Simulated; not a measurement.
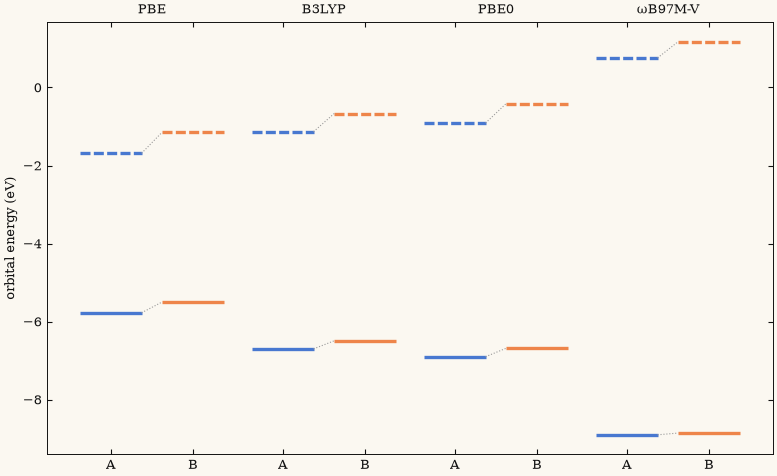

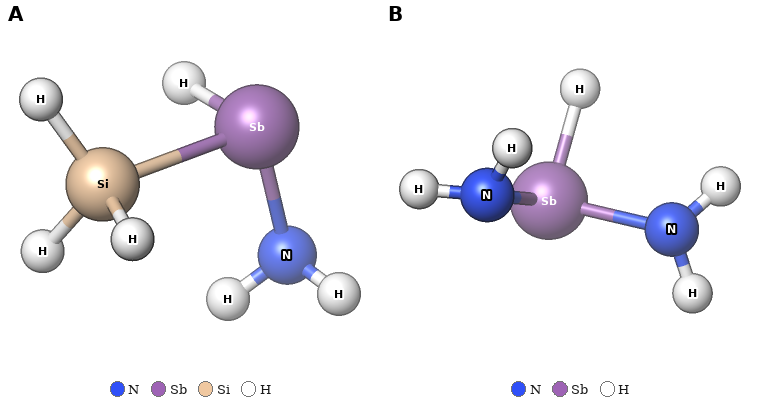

One change: A, SiSbNH₆ (SMILES [NH2][SbH][SiH3]), becomes B, SbN₂H₅ (SMILES [NH2][SbH][NH2]). SiH₃ on Sb is replaced by NH₂. HOMO (solid) and LUMO (dashed) computed in def2-TZVPP at PBE0-D4/def2-TZVP geometries, both minima by their frequencies, gas phase. Empty levels above zero depend strongly on the basis.

Q: What does the change do to HOMO and LUMO?

A: PBE: the HOMO rises by 0.28 eV, the LUMO rises by 0.54 eV, and the separation goes from 4.09 to 4.35 eV. B3LYP: the HOMO rises by 0.21 eV, the LUMO rises by 0.47 eV, and the separation goes from 5.57 to 5.83 eV. PBE0: the HOMO rises by 0.22 eV, the LUMO rises by 0.50 eV, and the separation goes from 5.99 to 6.27 eV. ωB97M-V: the HOMO rises by 0.04 eV, the LUMO rises by 0.42 eV, and the separation goes from 9.66 to 10.03 eV.

Q: Do the functionals agree on the effect?

A: They agree on the direction for both levels; the HOMO shift lies between 0.04 and 0.28 eV and the LUMO shift between 0.42 and 0.54 eV, while the separations themselves differ by up to 5.7 eV between functionals.

Known limits of this run: core potentials past krypton; spin-orbit coupling is left out, and with Sb it can shift these values.
